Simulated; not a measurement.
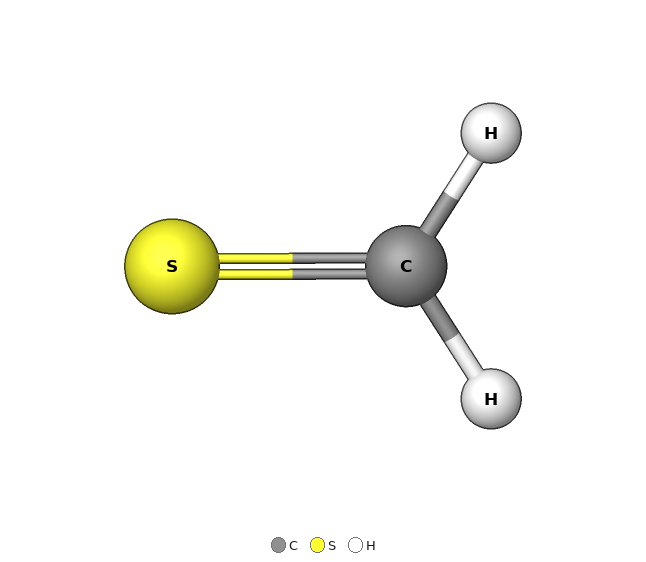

Sticks follow a distance rule. Harmonic vibrations computed with RKS PBE0-D4/def2-TZVP at a stationary point of the same level.

Question: Minimum or transition state?

Answer: A minimum: no imaginary frequency, and the lowest mode lies at 1001 cm⁻¹.

Question: List the wavenumbers.

Answer: 6 modes: 1001, 1035, 1120, 1491, 3077, 3162 cm⁻¹.

Time and hardware: a run of the PBE0-D4/def2-TZVP vibrational analysis behind this (4 atoms in its input) took 12 s of wall time on 2 threads of Arm Neoverse V1. The host was shared with other jobs. The program was a development build.
